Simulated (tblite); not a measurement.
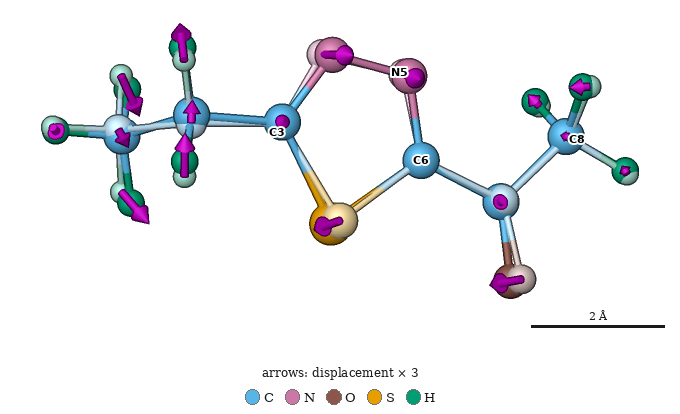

A relaxation of C6H8N2OS. The starting structure is drawn faded, the final one solid; purple arrows show the displacements, magnified 3 times. The two geometries are superimposed by the best rigid fit.

The picture is a ball-and-stick view, seen at a tilt.

Method: GFN2-xTB geometry optimisation, gas phase in tblite 0.8.0. 

Describe the change and its energy.

Answer. After 91 geometry steps the energy has fallen by 0.234 eV. The atom that moves furthest after the best rigid fit is an N atom (0.32 Å). By element the largest moves are N 0.32 Å, H 0.27 Å, O 0.25 Å, S 0.23 Å, C 0.12 Å. Some distances before and after: N–N 1.374 → 1.313 Å, C–S 1.714 → 1.749 Å, C–N 1.326 → 1.293 Å, C–C 1.506 → 1.481 Å. Bond angles that change, for instance: C–C–O 119.6° → 124.6°, C–C–O 124.7° → 121.5°, N–N–C 111.0° → 114.2°. Groups turn about C–C by about 20°. Cost: 0.59 s on 1 thread of Arm Neoverse V2, with other jobs on the host.
